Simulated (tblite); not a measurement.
# Geometry relaxation, with input and output: C7H8FSi (part 1 of 4)

System: C7H8FSi, multiplicity 2, SMILES FCc1cccc([SiH2])c1.
Method: GFN2-xTB geometry optimisation, gas phase (tblite 0.8.0).

It belongs to a series of runs on one base structure; here: X = H replaced by CH2F.

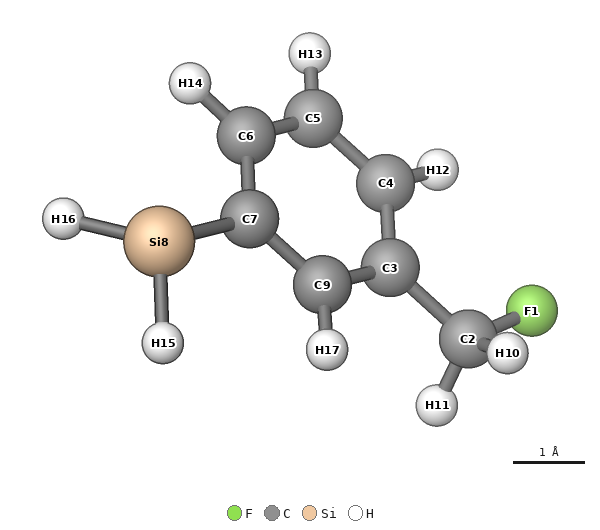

**Figure 1.** The input geometry (ball-and-stick view, seen at a tilt; atoms are numbered from 1 in the order of the input).

## Input file
```
{"job": {"kind": "relax", "xc": "GFN2-xTB", "basis": "xTB"}, "charge": 0, "multiplicity": 2}
F     -3.164400    -1.193600     0.894100
C     -2.143400    -1.406700     0.023800
C     -1.000800    -0.431100     0.185400
C     -1.028000     0.544000     1.186400
C      0.028300     1.433300     1.337800
C      1.110500     1.379500     0.452100
C      1.161300     0.426500    -0.576500
Si     2.618000     0.357700    -1.745000
C      0.092000    -0.481700    -0.693600
H     -2.552400    -1.359900    -0.975600
H     -1.775800    -2.427600     0.218100
H     -1.870100     0.586200     1.887800
H      0.003100     2.180500     2.132700
H      1.931000     2.093100     0.589500
H      2.603800    -0.936200    -2.472400
H      3.880500     0.481100    -0.979000
H      0.099600    -1.233100    -1.475400
```

The first line tells a small driver script what to run in tblite; the rest is the geometry in Å.

Machine: 1 CPU thread, shared host.

Launched with:
```bash
OMP_NUM_THREADS=1 python <driver script> task.json out
```

## Log
```
step      E/eV     max force
  0    -692.51525    0.891
  1    -692.56141    0.760
  2    -692.58984    0.603
  3    -692.60758    0.411
  4    -692.61838    0.246
  5    -692.62569    0.212
  6    -692.63206    0.263
  7    -692.63835    0.255
  8    -692.64273    0.155
  9    -692.64571    0.114
 10    -692.64796    0.105
 11    -692.64998    0.106
 12    -692.65169    0.079
 13    -692.65295    0.074
 14    -692.65403    0.073
 15    -692.65534    0.093
 16    -692.65700    0.108
 17    -692.65866    0.104
 18    -692.65992    0.082
 19    -692.66087    0.081
 20    -692.66194    0.099
 21    -692.66336    0.113
 22    -692.66493    0.093
 23    -692.66617    0.082
 24    -692.66702    0.075
 25    -692.66786    0.073
 26    -692.66911    0.085
 27    -692.67078    0.095
 28    -692.67246    0.104
 29    -692.67373    0.087
 30    -692.67463    0.060
 31    -692.67535    0.090
 32    -692.67604    0.071
 33    -692.67672    0.065
 34    -692.67738    0.054
 35    -692.67794    0.044
 36    -692.67820    0.037
 37    -692.67837    0.035
 38    -692.67848    0.026
 39    -692.67861    0.024
 40    -692.67871    0.020
 41    -692.67878    0.020
 42    -692.67883    0.017
 43    -692.67889    0.021
 44    -692.67898    0.021
 45    -692.67907    0.020
 46    -692.67915    0.019
 47    -692.67921    0.017
 48    -692.67925    0.017
 49    -692.67930    0.019
 50    -692.67938    0.021
 51    -692.67947    0.019
 52    -692.67954    0.027
 53    -692.67962    0.027
 54    -692.67969    0.020
 55    -692.67975    0.018
 56    -692.67981    0.019
 57    -692.67986    0.021
 58    -692.67991    0.019
 59    -692.67995    0.012
 60    -692.67997    0.009
```

## Trajectory as extended XYZ (Å, eV, eV/Å), 48 of the 61 frames kept, from step=0 to step=60
```
17
Properties=species:S:1:pos:R:3:forces:R:3 step=0 energy=-692.51525
F    -3.1644   -1.1936    0.8941   -0.2400   0.1640   0.2300
C    -2.1434   -1.4067    0.0238    0.8300  -0.2560   0.1990
C    -1.0008   -0.4311    0.1854    0.3950   0.4580  -0.1460
C    -1.0280    0.5440    1.1864   -0.1660  -0.1590   0.2630
C     0.0283    1.4333    1.3378    0.4510  -0.0400  -0.5040
C     1.1105    1.3795    0.4521   -0.3690   0.1640   0.4720
C     1.1613    0.4265   -0.5765   -0.3030  -0.0650   0.1650
Si    2.6180    0.3577   -1.7450    0.1780  -0.7490   0.4380
C     0.0920   -0.4817   -0.6936   -0.3470   0.3870   0.4640
H    -2.5524   -1.3599   -0.9756   -0.2160   0.0420  -0.4480
H    -1.7758   -2.4276    0.2181   -0.0690   0.0280  -0.0490
H    -1.8701    0.5862    1.8878    0.3560  -0.0510  -0.4170
H     0.0031    2.1805    2.1327    0.0310  -0.2720  -0.2860
H     1.9310    2.0931    0.5895   -0.3200  -0.3500  -0.1640
H     2.6038   -0.9362   -2.4724    0.0030   0.4220   0.0050
H     3.8805    0.4811   -0.9790   -0.2600   0.1800  -0.3030
H     0.0996   -1.2331   -1.4754    0.0450   0.0980   0.0820
17
Properties=species:S:1:pos:R:3:forces:R:3 step=1 energy=-692.56141
F    -3.1679   -1.1913    0.8974    0.0830   0.0880   0.0140
C    -2.1316   -1.4103    0.0266    0.2230   0.0800  -0.0670
C    -0.9951   -0.4246    0.1833   -0.1590   0.2680   0.2210
C    -1.0303    0.5418    1.1902    0.2850  -0.0130  -0.0140
C     0.0347    1.4327    1.3306   -0.2220  -0.0550   0.0110
C     1.1052    1.3818    0.4588    0.0350  -0.0620  -0.0920
C     1.1570    0.4256   -0.5742   -0.1120   0.0710   0.1920
Si    2.6206    0.3470   -1.7388   -0.0340  -0.5750   0.4960
C     0.0871   -0.4761   -0.6870    0.0570   0.1540  -0.0740
H    -2.5555   -1.3593   -0.9820   -0.0150   0.0130  -0.0510
H    -1.7768   -2.4272    0.2173    0.0240  -0.1300   0.0100
H    -1.8650    0.5855    1.8818    0.1200  -0.0360  -0.1920
H     0.0035    2.1766    2.1286    0.0470  -0.2420  -0.2690
H     1.9264    2.0880    0.5872   -0.2060  -0.2280  -0.1130
H     2.6038   -0.9302   -2.4724    0.0030   0.2680  -0.0680
H     3.8767    0.4837   -0.9833   -0.1410   0.1830  -0.2240
H     0.1002   -1.2317   -1.4742    0.0130   0.2180   0.2230
17
Properties=species:S:1:pos:R:3:forces:R:3 step=3 energy=-692.60758
F    -3.1631   -1.1859    0.8983    0.2300   0.0260  -0.1060
C    -2.1180   -1.4077    0.0250   -0.2250   0.0220  -0.0680
C    -0.9964   -0.4122    0.1863   -0.1110  -0.1190  -0.0460
C    -1.0214    0.5403    1.1943    0.0230  -0.0380  -0.0690
C     0.0324    1.4308    1.3246   -0.0900   0.0050   0.0620
C     1.0999    1.3795    0.4602    0.0620  -0.0490  -0.1270
C     1.1515    0.4274   -0.5655    0.0600  -0.0600   0.0030
Si    2.6179    0.3129   -1.7082   -0.1820  -0.1550   0.3340
C     0.0827   -0.4646   -0.6834   -0.0280   0.0180  -0.0660
H    -2.5564   -1.3582   -0.9862    0.1260   0.0090   0.1450
H    -1.7757   -2.4329    0.2174    0.0440   0.0400  -0.0100
H    -1.8567    0.5833    1.8695   -0.1100  -0.0020   0.0860
H     0.0060    2.1639    2.1146    0.0230   0.0700   0.0550
H     1.9156    2.0755    0.5803    0.0660   0.0390  -0.0260
H     2.6038   -0.9154   -2.4778   -0.0110  -0.0880  -0.2220
H     3.8695    0.4955   -0.9965    0.1400   0.1860  -0.0280
H     0.1011   -1.2202   -1.4628   -0.0170   0.0950   0.0830
17
Properties=species:S:1:pos:R:3:forces:R:3 step=4 energy=-692.61838
F    -3.1566   -1.1834    0.8964    0.0960   0.0340  -0.0210
C    -2.1180   -1.4068    0.0232   -0.0950  -0.0460  -0.0180
C    -0.9984   -0.4108    0.1854   -0.0690  -0.1320  -0.0750
C    -1.0188    0.5388    1.1946   -0.1210  -0.0380  -0.0260
C     0.0308    1.4303    1.3232    0.0150   0.0060   0.0050
C     1.0989    1.3779    0.4587    0.0200   0.0280  -0.0090
C     1.1509    0.4263   -0.5628   -0.0140  -0.0920   0.0350
Si    2.6130    0.2980   -1.6905   -0.0310  -0.1100   0.1400
C     0.0799   -0.4600   -0.6828   -0.0650  -0.0310  -0.0340
H    -2.5540   -1.3576   -0.9848    0.0790   0.0090   0.0410
H    -1.7744   -2.4336    0.2171    0.0350   0.0880  -0.0260
H    -1.8561    0.5826    1.8671   -0.1080  -0.0010   0.1090
H     0.0073    2.1614    2.1114    0.0110   0.1340   0.1230
H     1.9136    2.0722    0.5774    0.1170   0.0880  -0.0050
H     2.6036   -0.9124   -2.4847   -0.0140  -0.1130  -0.2130
H     3.8703    0.5037   -1.0015    0.1690   0.1790   0.0020
H     0.1011   -1.2144   -1.4574   -0.0250  -0.0040  -0.0270
17
Properties=species:S:1:pos:R:3:forces:R:3 step=5 energy=-692.62569
F    -3.1506   -1.1809    0.8951   -0.0370   0.0350   0.0580
C    -2.1189   -1.4070    0.0217    0.0220  -0.0690   0.0160
C    -1.0012   -0.4120    0.1835   -0.0240  -0.0350  -0.0120
C    -1.0193    0.5371    1.1947   -0.1390  -0.0210  -0.0240
C     0.0300    1.4301    1.3220    0.0010   0.0180   0.0310
C     1.0982    1.3774    0.4578    0.0240   0.0850   0.0660
C     1.1498    0.4239   -0.5596   -0.0500  -0.0870   0.0600
Si    2.6097    0.2845   -1.6753    0.1240  -0.1180  -0.0140
C     0.0765   -0.4573   -0.6829   -0.0820  -0.0630  -0.0010
H    -2.5511   -1.3570   -0.9835    0.0160   0.0020  -0.0670
H    -1.7728   -2.4326    0.2164    0.0310   0.0700  -0.0290
H    -1.8575    0.5820    1.8671   -0.0850  -0.0040   0.1010
H     0.0085    2.1619    2.1111    0.0000   0.1070   0.0970
H     1.9141    2.0713    0.5751    0.1020   0.0790   0.0030
H     2.6032   -0.9120   -2.4936   -0.0120  -0.0780  -0.1660
H     3.8738    0.5131   -1.0054    0.1390   0.1600  -0.0040
H     0.1006   -1.2104   -1.4541   -0.0290  -0.0830  -0.1150
17
Properties=species:S:1:pos:R:3:forces:R:3 step=6 energy=-692.63206
F    -3.1460   -1.1780    0.8949   -0.1250   0.0170   0.0940
C    -2.1196   -1.4080    0.0205    0.0710  -0.0360   0.0330
C    -1.0043   -0.4134    0.1820   -0.0010   0.0410   0.0360
C    -1.0218    0.5355    1.1942   -0.1140   0.0500   0.0330
C     0.0286    1.4303    1.3222    0.0010   0.0230   0.0250
C     1.0983    1.3785    0.4580   -0.0230   0.0730   0.1170
C     1.1481    0.4204   -0.5557   -0.0250  -0.0500   0.0630
Si    2.6092    0.2700   -1.6621    0.2110  -0.1240  -0.0970
C     0.0721   -0.4563   -0.6833   -0.0430  -0.0800   0.0040
H    -2.5482   -1.3565   -0.9836   -0.0340  -0.0080  -0.1270
H    -1.7707   -2.4309    0.2152    0.0290   0.0140  -0.0190
H    -1.8603    0.5813    1.8691   -0.0340  -0.0110   0.0590
H     0.0095    2.1640    2.1123   -0.0200   0.0550   0.0490
H     1.9165    2.0719    0.5731    0.0630   0.0510   0.0090
H     2.6026   -0.9129   -2.5045   -0.0050  -0.0290  -0.1050
H     3.8795    0.5245   -1.0090    0.0840   0.1310  -0.0260
H     0.0995   -1.2085   -1.4534   -0.0370  -0.1180  -0.1480
17
Properties=species:S:1:pos:R:3:forces:R:3 step=8 energy=-692.64273
F    -3.1435   -1.1732    0.8982   -0.1270  -0.0590   0.0220
C    -2.1204   -1.4095    0.0193   -0.0010   0.0550   0.0210
C    -1.0102   -0.4132    0.1820    0.0360   0.1130   0.0520
C    -1.0302    0.5368    1.1952    0.0210   0.1070   0.0570
C     0.0248    1.4325    1.3251   -0.0140   0.0390   0.0150
C     1.0976    1.3820    0.4628   -0.0240  -0.0520   0.0450
C     1.1466    0.4122   -0.5465    0.0960  -0.0050  -0.0070
Si    2.6181    0.2382   -1.6423    0.1320  -0.0640  -0.0510
C     0.0642   -0.4587   -0.6844    0.0860  -0.0430   0.0180
H    -2.5445   -1.3563   -0.9887   -0.0600  -0.0240  -0.0490
H    -1.7652   -2.4284    0.2127   -0.0010  -0.0390   0.0070
H    -1.8670    0.5795    1.8756    0.0250  -0.0090  -0.0010
H     0.0097    2.1698    2.1163   -0.0540  -0.0220  -0.0210
H     1.9228    2.0750    0.5704   -0.0690  -0.0440   0.0280
H     2.6016   -0.9159   -2.5292    0.0230   0.0380  -0.0050
H     3.8934    0.5517   -1.0174   -0.0120   0.0610  -0.0740
H     0.0952   -1.2105   -1.4590   -0.0560  -0.0530  -0.0560
17
Properties=species:S:1:pos:R:3:forces:R:3 step=9 energy=-692.64571
F    -3.1459   -1.1733    0.8997   -0.0700  -0.0780  -0.0350
C    -2.1210   -1.4088    0.0195   -0.0350   0.0600   0.0060
C    -1.0111   -0.4106    0.1832    0.0350   0.0720   0.0110
C    -1.0325    0.5397    1.1967    0.0430   0.0580   0.0180
C     0.0234    1.4343    1.3264   -0.0040   0.0390   0.0050
C     1.0970    1.3819    0.4653    0.0090  -0.0910  -0.0150
C     1.1486    0.4095   -0.5441    0.1050  -0.0170  -0.0250
Si    2.6241    0.2276   -1.6381    0.0410  -0.0180   0.0040
C     0.0639   -0.4608   -0.6843    0.0890  -0.0190   0.0290
H    -2.5448   -1.3568   -0.9914   -0.0400  -0.0200   0.0300
H    -1.7636   -2.4283    0.2121   -0.0220   0.0000   0.0090
H    -1.8686    0.5788    1.8779    0.0220   0.0020  -0.0020
H     0.0084    2.1714    2.1173   -0.0510  -0.0110  -0.0170
H     1.9232    2.0751    0.5704   -0.0900  -0.0590   0.0380
H     2.6018   -0.9162   -2.5369    0.0330   0.0330   0.0050
H     3.8976    0.5613   -1.0215   -0.0090   0.0440  -0.0780
H     0.0925   -1.2127   -1.4623   -0.0570   0.0040   0.0170
17
Properties=species:S:1:pos:R:3:forces:R:3 step=10 energy=-692.64796
F    -3.1491   -1.1748    0.9002   -0.0220  -0.0760  -0.0690
C    -2.1217   -1.4073    0.0199   -0.0370   0.0470  -0.0050
C    -1.0109   -0.4073    0.1841    0.0080   0.0040  -0.0240
C    -1.0336    0.5427    1.1982    0.0440   0.0150  -0.0110
C     0.0225    1.4363    1.3273    0.0090   0.0090  -0.0250
C     1.0968    1.3802    0.4670    0.0190  -0.0920  -0.0340
C     1.1519    0.4069   -0.5426    0.0750  -0.0410  -0.0230
Si    2.6293    0.2192   -1.6346   -0.0200   0.0190   0.0310
C     0.0651   -0.4625   -0.6834    0.0680  -0.0060   0.0270
H    -2.5458   -1.3576   -0.9928   -0.0200  -0.0100   0.0800
H    -1.7629   -2.4281    0.2118   -0.0340   0.0460   0.0090
H    -1.8694    0.5783    1.8794    0.0150   0.0130   0.0010
H     0.0064    2.1724    2.1178   -0.0380   0.0200   0.0000
H     1.9218    2.0740    0.5711   -0.0680  -0.0460   0.0440
H     2.6027   -0.9158   -2.5425    0.0400   0.0180   0.0030
H     3.9006    0.5695   -1.0262    0.0110   0.0380  -0.0720
H     0.0894   -1.2142   -1.4644   -0.0490   0.0420   0.0700
17
Properties=species:S:1:pos:R:3:forces:R:3 step=11 energy=-692.64998
F    -3.1525   -1.1774    0.8994    0.0080  -0.0570  -0.0750
C    -2.1225   -1.4052    0.0201   -0.0250   0.0200  -0.0110
C    -1.0106   -0.4039    0.1844   -0.0090  -0.0420  -0.0360
C    -1.0339    0.5456    1.1994    0.0120  -0.0430  -0.0410
C     0.0219    1.4382    1.3274    0.0160  -0.0060  -0.0240
C     1.0966    1.3770    0.4683    0.0340  -0.0660  -0.0360
C     1.1560    0.4036   -0.5414    0.0290  -0.0560   0.0000
Si    2.6340    0.2107   -1.6302   -0.0450   0.0440   0.0290
C     0.0672   -0.4640   -0.6819    0.0110  -0.0030   0.0310
H    -2.5472   -1.3584   -0.9929   -0.0080   0.0040   0.0900
H    -1.7628   -2.4269    0.2116   -0.0330   0.0750   0.0070
H    -1.8696    0.5781    1.8807    0.0120   0.0250   0.0000
H     0.0040    2.1736    2.1180   -0.0180   0.0360  -0.0040
H     1.9191    2.0719    0.5724   -0.0240  -0.0220   0.0460
H     2.6043   -0.9147   -2.5481    0.0450   0.0060   0.0020
H     3.9037    0.5783   -1.0323    0.0300   0.0350  -0.0650
H     0.0855   -1.2146   -1.4648   -0.0350   0.0500   0.0870
17
Properties=species:S:1:pos:R:3:forces:R:3 step=13 energy=-692.65295
F    -3.1577   -1.1836    0.8952   -0.0050   0.0050  -0.0150
C    -2.1240   -1.4012    0.0200   -0.0010  -0.0220  -0.0070
C    -1.0113   -0.4004    0.1838   -0.0340  -0.0520   0.0060
C    -1.0342    0.5480    1.1996   -0.0260  -0.0530  -0.0240
C     0.0214    1.4403    1.3262    0.0060  -0.0360  -0.0080
C     1.0978    1.3695    0.4698    0.0240   0.0100   0.0230
C     1.1628    0.3950   -0.5379   -0.0350  -0.0400   0.0500
Si    2.6402    0.1969   -1.6206   -0.0150   0.0510  -0.0170
C     0.0695   -0.4663   -0.6777   -0.0590  -0.0090   0.0200
H    -2.5500   -1.3591   -0.9900   -0.0120   0.0260   0.0010
H    -1.7638   -2.4215    0.2116    0.0030   0.0330   0.0090
H    -1.8692    0.5790    1.8823    0.0090   0.0310  -0.0120
H    -0.0005    2.1770    2.1171    0.0120   0.0180  -0.0500
H     1.9145    2.0675    0.5767    0.0590   0.0110   0.0360
H     2.6093   -0.9121   -2.5579    0.0490   0.0090   0.0160
H     3.9105    0.5959   -1.0465    0.0300   0.0260  -0.0620
H     0.0777   -1.2131   -1.4614   -0.0030  -0.0110   0.0330
17
Properties=species:S:1:pos:R:3:forces:R:3 step=14 energy=-692.65403
F    -3.1596   -1.1859    0.8930   -0.0250   0.0290   0.0210
C    -2.1248   -1.4002    0.0197   -0.0070  -0.0270  -0.0030
C    -1.0125   -0.4007    0.1836   -0.0320  -0.0270   0.0290
C    -1.0347    0.5475    1.1989   -0.0170  -0.0150   0.0070
C     0.0213    1.4401    1.3255   -0.0030  -0.0430  -0.0040
C     1.0989    1.3669    0.4706    0.0140   0.0300   0.0480
C     1.1646    0.3909   -0.5355   -0.0340  -0.0200   0.0520
Si    2.6417    0.1939   -1.6178   -0.0060   0.0430  -0.0270
C     0.0690   -0.4674   -0.6757   -0.0480  -0.0080   0.0110
H    -2.5514   -1.3587   -0.9885   -0.0180   0.0280  -0.0490
H    -1.7642   -2.4185    0.2119    0.0210  -0.0160   0.0090
H    -1.8687    0.5803    1.8825   -0.0010   0.0270  -0.0140
H    -0.0018    2.1788    2.1154    0.0150   0.0010  -0.0670
H     1.9142    2.0661    0.5793    0.0680   0.0050   0.0260
H     2.6126   -0.9109   -2.5606    0.0480   0.0160   0.0240
H     3.9136    0.6026   -1.0533    0.0180   0.0230  -0.0610
H     0.0747   -1.2126   -1.4590    0.0070  -0.0440  -0.0030
17
Properties=species:S:1:pos:R:3:forces:R:3 step=15 energy=-692.65534
F    -3.1625   -1.1883    0.8907   -0.0390   0.0480   0.0510
C    -2.1263   -1.3995    0.0193   -0.0240  -0.0280   0.0000
C    -1.0144   -0.4018    0.1841   -0.0140   0.0120   0.0470
C    -1.0354    0.5468    1.1982   -0.0160   0.0110   0.0340
C     0.0212    1.4387    1.3246    0.0010  -0.0180   0.0140
C     1.1007    1.3642    0.4725    0.0100   0.0240   0.0480
C     1.1662    0.3858   -0.5321   -0.0150   0.0150   0.0480
Si    2.6431    0.1926   -1.6159   -0.0080   0.0310  -0.0250
C     0.0680   -0.4690   -0.6732   -0.0270  -0.0130   0.0000
H    -2.5534   -1.3577   -0.9875   -0.0180   0.0240  -0.0880
H    -1.7644   -2.4155    0.2125    0.0310  -0.0680   0.0060
H    -1.8683    0.5823    1.8826   -0.0160   0.0220  -0.0120
H    -0.0031    2.1810    2.1121    0.0130  -0.0200  -0.0770
H     1.9154    2.0647    0.5832    0.0600  -0.0150   0.0150
H     2.6174   -0.9093   -2.5626    0.0440   0.0210   0.0300
H     3.9174    0.6101   -1.0622    0.0010   0.0200  -0.0600
H     0.0715   -1.2132   -1.4562    0.0170  -0.0680  -0.0310
17
Properties=species:S:1:pos:R:3:forces:R:3 step=17 energy=-692.65866
F    -3.1724   -1.1920    0.8872   -0.0130   0.0560   0.0540
C    -2.1328   -1.3993    0.0183   -0.0380  -0.0140   0.0020
C    -1.0198   -0.4049    0.1874    0.0220   0.0470   0.0250
C    -1.0378    0.5455    1.1982    0.0040   0.0480   0.0530
C     0.0217    1.4344    1.3232    0.0080   0.0290   0.0240
C     1.1065    1.3579    0.4794    0.0010  -0.0240   0.0140
C     1.1699    0.3738   -0.5217    0.0190   0.0480  -0.0100
Si    2.6447    0.1956   -1.6148   -0.0300   0.0070   0.0090
C     0.0650   -0.4744   -0.6670    0.0390  -0.0160  -0.0130
H    -2.5596   -1.3536   -0.9891    0.0080  -0.0020  -0.0680
H    -1.7640   -2.4116    0.2145   -0.0050  -0.1020  -0.0180
H    -1.8688    0.5896    1.8824   -0.0590   0.0140   0.0050
H    -0.0061    2.1861    2.0999    0.0000  -0.0110  -0.0190
H     1.9218    2.0597    0.5947    0.0150  -0.0700  -0.0110
H     2.6332   -0.9045   -2.5640    0.0270   0.0180   0.0270
H     3.9268    0.6288   -1.0882   -0.0390   0.0230  -0.0480
H     0.0645   -1.2188   -1.4503    0.0380  -0.0520  -0.0270
17
Properties=species:S:1:pos:R:3:forces:R:3 step=18 energy=-692.65992
F    -3.1765   -1.1920    0.8873    0.0200   0.0420   0.0230
C    -2.1360   -1.3999    0.0180   -0.0140  -0.0020   0.0030
C    -1.0214   -0.4053    0.1892    0.0230   0.0210  -0.0020
C    -1.0387    0.5458    1.1993    0.0080   0.0390   0.0310
C     0.0222    1.4331    1.3231    0.0000   0.0250   0.0160
C     1.1089    1.3551    0.4825   -0.0020  -0.0350   0.0000
C     1.1714    0.3703   -0.5179    0.0080   0.0250  -0.0390
Si    2.6443    0.1978   -1.6148   -0.0270   0.0000   0.0150
C     0.0646   -0.4768   -0.6648    0.0460  -0.0110  -0.0040
H    -2.5618   -1.3520   -0.9915    0.0250  -0.0140  -0.0140
H    -1.7640   -2.4125    0.2148   -0.0430  -0.0620  -0.0310
H    -1.8704    0.5928    1.8824   -0.0610   0.0140   0.0060
H    -0.0070    2.1879    2.0946   -0.0010   0.0190   0.0300
H     1.9251    2.0562    0.5990    0.0040  -0.0780  -0.0140
H     2.6400   -0.9022   -2.5634    0.0180   0.0100   0.0190
H     3.9294    0.6360   -1.0992   -0.0460   0.0290  -0.0390
H     0.0630   -1.2224   -1.4486    0.0430  -0.0210   0.0000
```

Run time: the GFN2-xTB geometry optimisation behind this (17 atoms in its input) took 0.66 s (wall time) on one thread of Intel Xeon at 2.6 GHz, with a peak memory of 0.18 GiB. The machine was shared with other jobs, which can slow a run.
